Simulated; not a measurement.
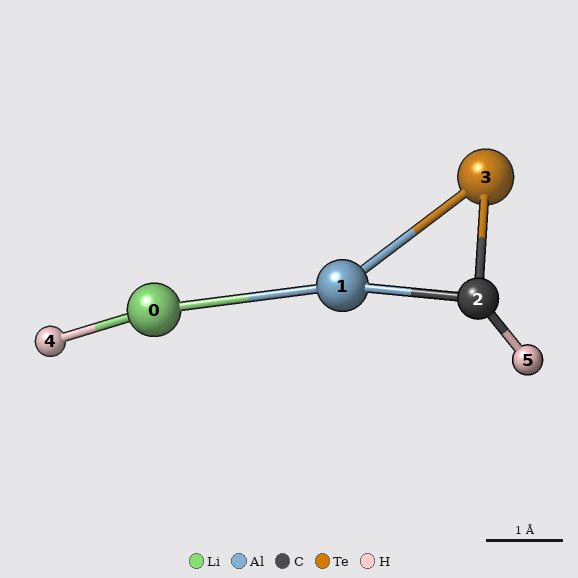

The structure as it stands in the input. Atoms are numbered from 0, in the order of the input.

The calculation was set up as follows.

```yaml
crystal:
  periodic: [false, false, false]
  atoms:
    - {symbol: Li, position_ang: [-1.014533, -3.307679, 0.839369]}
    - {symbol: Al, position_ang: [-0.349074, -0.914817, 0.171488]}
    - {symbol: C, position_ang: [0.546157, 0.818934, 0.065256]}
    - {symbol: Te, position_ang: [-1.072366, 0.867384, -1.461136]}
    - {symbol: H, position_ang: [-1.198991, -4.886871, 0.854406]}
    - {symbol: H, position_ang: [1.512292, 0.937936, -0.419911]}
basis:
  gaussian: {orbitals: def2-SVP}
hamiltonian: {xc: pbe, dispersion: d4}
relax: {f_tol: 0.03, max_steps: 250}
```

It was started with:

```sh
dft run in.yaml --threads 2 --pin off --events-out ev --progress --plain --max-ram 4352MiB
```

Output (its end):

```
923 factors; their error is unknown
mean field -15152.69398884 eV, -556.8512332250 hartree, gradient 1.3e-5 eV, S^2 0.000000; 4 other end points of the search recorded, 0 dependent functions left out
the calculation of the forces begins
reference -15152.69404795 eV, -556.8512353972 hartree; 24, 24 occupied and 53, 53 virtual orbitals, 923 factors
Total energy: -15152.82785396 eV, -556.8561526774 hartree
Atom 0 at    -1.090042    -3.546942     0.892092 Å, force     0.003127     0.011588    -0.002764 eV/Å
Atom 1 at    -0.202015    -0.998069     0.207818 Å, force    -0.000592     0.011309    -0.005328 eV/Å
Atom 2 at     0.641064     0.691690    -0.319988 Å, force    -0.000644    -0.018867    -0.005287 eV/Å
Atom 3 at    -1.014596     1.111768    -1.437100 Å, force    -0.003562    -0.005858     0.004246 eV/Å
Atom 4 at    -1.376398    -5.171317     0.996236 Å, force    -0.005159    -0.014045     0.003133 eV/Å
Atom 5 at     1.465471     1.427758    -0.289586 Å, force     0.006830     0.015872     0.006000 eV/Å
Dipole moment:     0.195148     1.116168    -0.169827 e Å
```

The calculation behind this (6 atoms in its input) took 35 s on 2 threads of Arm Neoverse N1. The host was shared, and the program was a development build.
